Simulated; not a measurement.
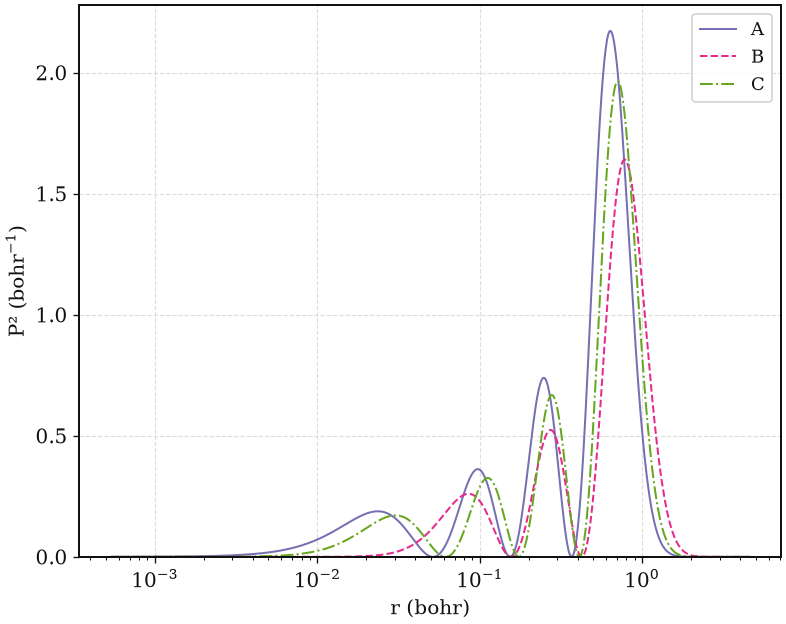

The Np¹¹⁺ ion in the configuration [Xe] 4f14 5d10 6s2 6p2 (open shells shared over both j by 2j + 1). The calculation used the in-house radial solver at this level: Dirac Kohn-Sham, exchange-only LDA, spin-unpolarised, spherical densities, finite nucleus.

The plot shows the radial probability densities P² (large components) of 5d5/2, 5p3/2 and 5p1/2.

Question: Which curve belongs to which orbital?

Answer: A is 5p1/2; B is 5d5/2; C is 5p3/2. 5p1/2: outer maximum at 0.636 bohr, ⟨r⟩ = 0.673 bohr, 3 nodes, eigenvalue −426.4 eV; 5p3/2: outer maximum at 0.707 bohr, ⟨r⟩ = 0.748 bohr, 3 nodes, eigenvalue −365.9 eV; 5d5/2: outer maximum at 0.780 bohr, ⟨r⟩ = 0.845 bohr, 2 nodes, eigenvalue −261.9 eV.

The run behind this took 0.14 s on one thread (processor not recorded).
